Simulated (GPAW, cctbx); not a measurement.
## Bonding in ScPd3 as X-rays see it

Question: by how much does bonding change the X-ray structure factors of ScPd3, how firmly does DFT give the change, and what does a routine refinement make of it?

The structure was built from the Cu3Au structure type, with a starting volume within about 10 % of a database entry's, and then relaxed; it need not be the stable form. All numbers below are calculated.

**1. Find the equilibrium geometry**

The density hangs on the geometry, so cell and atoms are relaxed first, with the symmetry held. The cutoff is set higher than for the density because stress converges slowly with plane waves.

Settings: GPAW 26.7.0, PBE, 570 eV, 5×5×5 k-points, Fermi–Dirac width 0.1 eV, BFGS to 0.03 eV/Å.

```text
cell
1.0
     3.874828698    0.000000000    0.000000000
     0.000000000    3.874828698    0.000000000
     0.000000000    0.000000000    3.874828698
Sc Pd
1 3
Direct
0.000000000 0.000000000 0.000000000
0.000000000 0.500000000 0.500000000
0.500000000 0.000000000 0.500000000
0.500000000 0.500000000 0.000000000
```

```console
$ OMP_NUM_THREADS=1 mpirun -n 4 gpaw python run.py > gpaw.log
```

```text
BFGS:    0      -19.461321        1.648776
BFGS:    1      -19.566208        1.315414
BFGS:    2      -19.766718        0.153550
BFGS:    3      -19.770040        0.017147
cell  4.0016 4.0016 4.0016  90.00 90.00 90.00
volume 64.077 A^3, largest force 0.000 eV/A, largest stress 0.17 GPa
```

After 3 steps the volume has changed by +10.1 % and the energy by -0.309 eV; the largest stress left is 0.17 GPa. It took 52 s on 4 cores of Arm Neoverse N1 (shared host), peak memory 0.74 GiB.

Relaxed structure: Pm-3m (no. 221), a = 4.0016 Å, b = 4.0016 Å, c = 4.0016 Å, α = 90.00°, β = 90.00°, γ = 90.00°.

| atom | mult. | x | y | z |
| --- | --- | --- | --- | --- |
| Pd1 | 3 | 0 | 1/2 | 1/2 |
| Sc1 | 1 | 0 | 0 | 0 |

**2. Density and charge transfer**

X-rays see the whole electron density, so the PAW density is rebuilt with its core regions. Subtracting spherical free atoms from the same code cancels the cores and leaves the deformation density Δρ, the part due to bonding.

Settings: PBE, 450 eV, 6×6×6 k-points, Fermi–Dirac width 0.1 eV; primitive cell of 4 atoms.

```console
$ OMP_NUM_THREADS=1 mpirun -n 4 gpaw python run.py > gpaw.log
```

```text
|iter:   1|       0s |  -27.828235 | +0.53 |       |
|iter:   2|       0s |  -23.211255 | -1.02 | -0.75 |
|iter:   3|       1s |  -20.353302 | -0.94 | -0.95 |
...
|iter:  12|       9s |  -19.629472c| -6.62 | -5.08c|
|iter:  13|      10s |  -19.629472c| -7.19 | -5.51c|
|iter:  14|      11s |  -19.629471c| -7.60c| -5.81c|
```

```text
grid (40, 40, 40)  electrons 159.000  moved by bonding 1.416 e
deformation density beyond 0.5 A of the nuclei: max 0.071, min -0.239 e/A^3
atom        x       y       z   Voronoi charge  moment
Pd1    0.0000  0.5000  0.5000      0.049       0.00
Pd2    0.5000  0.0000  0.5000      0.049       0.00
Pd3    0.5000  0.5000  0.0000      0.049       0.00
Sc4    0.0000  0.0000  0.0000     -0.146       0.00
mean inner potential of superposed free atoms 24.432 V
total magnetic moment 0.000 muB
```

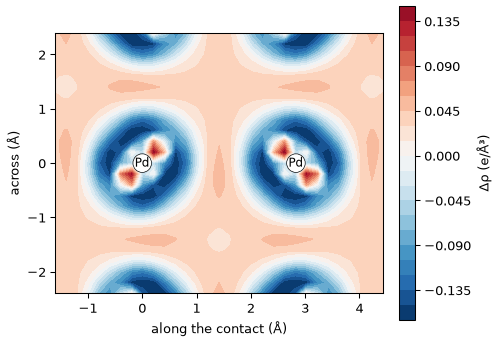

Deformation density in a plane through the shortest contact of the Pd atom at the origin; red gains electrons, blue loses them.

Sc gains most (-0.15 e) and Pd loses most (+0.05 e), which isn't the order of electronegativity: valence and coordination count too, and Voronoi cells cut space at the midplane whatever the atoms' sizes. Along the shortest contact from the Pd atom at the map's origin, Pd–Pd at 2.83 Å, Δρ is +0.05 e/Å³ at the midpoint: little piles up between the atoms, as is usual in a metallic crystal, which this run finds. At the midpoints of other shortest contacts it is +0.04 (Pd–Sc, 2.83 Å) e/Å³. Point values carry grid noise of about 0.01 e/Å³. The run needed 14 iterations, 22 s.

**3. Structure factors**

The Fourier components of Δρ, added to those of the free atoms, give the static X-ray structure factors; the Mott–Bethe relation turns them into the Fourier components V of the potential that fast electrons feel.

```text
static structure factors of the conventional cell: F in electrons, V (Mott-Bethe) in volts
   h  k  l      d  |F| table  |F| free   |F| DFT   change   |V| free  |V| DFT  change %
   0  1  0  4.0016    24.367    24.241    24.007   -0.233     0.870    1.137     30.7
   0  1  1  2.8296    22.891    22.842    22.657   -0.185     1.236    1.342      8.6
   1  1  1  2.3103   123.457   123.301   122.408   -0.892    13.630   13.971      2.5
   0  2  0  2.0008   116.573   116.494   115.782   -0.712    12.172   12.376      1.7
   0  2  1  1.7896    19.678    19.678    19.584   -0.094     1.219    1.241      1.8
   1  2  1  1.6336    18.946    18.948    18.835   -0.113     1.155    1.177      1.9
   0  2  2  1.4148    97.988    98.068    98.112    0.044     8.724    8.718     -0.1
   1  2  2  1.3339    17.280    17.296    17.303    0.007     0.981    0.980     -0.1
   0  3  0  1.3339    17.280    17.296    17.295   -0.001     0.981    0.981      0.0
   0  3  1  1.2654    16.843    16.865    16.921    0.056     0.932    0.925     -0.7
   1  3  1  1.2065    89.193    89.369    89.543    0.174     7.251    7.232     -0.3
   2  2  2  1.1552    86.853    87.051    87.239    0.189     6.868    6.850     -0.3
   0  3  2  1.1098    15.759    15.799    15.886    0.087     0.811    0.803     -0.9
   1  3  2  1.0695    15.457    15.499    15.578    0.079     0.777    0.771     -0.8
```

The largest X-ray change is -0.89 e on 111, 0.7 % of |F|. For electrons V goes as (Z − F)/g², so a change of F counts against Z − F, which is small at low angle and wherever the atoms' terms cancel: |V| of 010 moves by +30.7 % (0.87 to 1.14 V) against -1.0 % in |F|. The tabulated Hartree–Fock atoms differ from the free DFT atoms by up to 0.20 e, so the choice of reference atom matters too.

**4. Convergence**

Cutoff and k-mesh: one is changed at a time, to find what the result needs.

| run | ΔF 111 (e) | ΔF 020 (e) | ΔF 010 (e) | q(Sc) (e) | moved (e) | time |
| --- | --- | --- | --- | --- | --- | --- |
| 450 eV 6×6×6 | -0.892 | -0.712 | -0.233 | -0.146 | 1.416 | 22 s |
| 250 eV 6×6×6 | -0.926 | -0.737 | -0.242 | -0.151 | 1.561 | 12 s |
| 350 eV 6×6×6 | -0.900 | -0.717 | -0.235 | -0.148 | 1.436 | 18 s |
| 750 eV 6×6×6 | -0.893 | -0.711 | -0.233 | -0.146 | 1.427 | 43 s |
| 450 eV 2×2×2 | -0.850 | -0.654 | -0.253 | -0.153 | 1.336 | 12 s |
| 450 eV 3×3×3 | -0.899 | -0.727 | -0.228 | -0.141 | 1.434 | 12 s |

Within 0.02 e of the base on all three: 450 eV 3×3×3, 350 eV 6×6×6 and 750 eV 6×6×6. The largest error, 0.058 e, comes with 450 eV 2×2×2. The moved charge is off by up to 10 % among these runs. Times are from shared hosts.

**5. Refining ordinary atoms against data with bonding**

Routine crystallography fits spherical atoms. To see the bias, intensities are simulated from tabulated atoms plus the DFT change ΔF, so that bonding alone can misfit (2108 reflections of the full sphere, merged to the counts below, to 0.5 Å, 1 % proportional noise plus counting noise, assumed isotropic U as listed, Δρ smeared by the mean U) and refined with cctbx over different ranges.

```csv
range,data,R1,GooF,U Pd1 (true 0.006),U Sc1 (true 0.008),largest shift (Å),"Δρ max, min (e/Å³)"
all data,79,0.0033,1.32,0.0060,0.0080,0.0000,"0.13, -0.22"
"low resolution, d > 0.84",23,0.0031,1.58,0.0056,0.0077,0.0000,"0.09, -0.16"
"high order, d < 0.75",49,0.0023,0.90,0.0060,0.0080,0.0000,"0.11, -0.15"
"occupancies free, d > 0.7",34,0.0034,1.55,0.0059,0.0082,0.0000,"0.10, -0.15"
```

With all data GooF is 1.32, so the misfit of spherical atoms stands above the noise; the top residual peak lies 2.00 Å from Pd and 2.00 Å from Pd. U of Pd1 is off by -7 % at low resolution and by +0 % from high-order data, where mostly the cores scatter (GooF 0.90). Symmetry fixes every coordinate, so the shifts are zero by construction. With Pd1 held at 1 and the scale free, the other occupancies refine to Sc1 1.006(0.004), within three s.u. of full.

**6. Answer**

Bonding moves 1.42 e in the primitive cell of ScPd3 and changes the structure factors of the conventional cell in the table above by at most 0.89 e (111, 0.7 %), and among reflections above 2 % of the strongest by up to 1.0 % (010). The shortest bond, Pd–Pd, has Δρ = +0.05 e/Å³ at its midpoint, with no localised bond charge. Within 0.02 e of the base on all three: 450 eV 3×3×3, 350 eV 6×6×6 and 750 eV 6×6×6. The largest error, 0.058 e, comes with 450 eV 2×2×2. The moved charge is off by up to 10 % among these runs. With all data GooF is 1.32, so the misfit of spherical atoms stands above the noise. Limits: static density, frozen cores, no spin–orbit coupling.

[Outputs are excerpts: Python notices, other lines and further rows are left out; steps that failed or that the build refused (PBEsol, TPSS) are not shown.]

[Logs are printed without paths, hosts, clocks, repeated set-up lines and the standing remarks that a program may print on its own settings, such as how far it seeks lower states.]
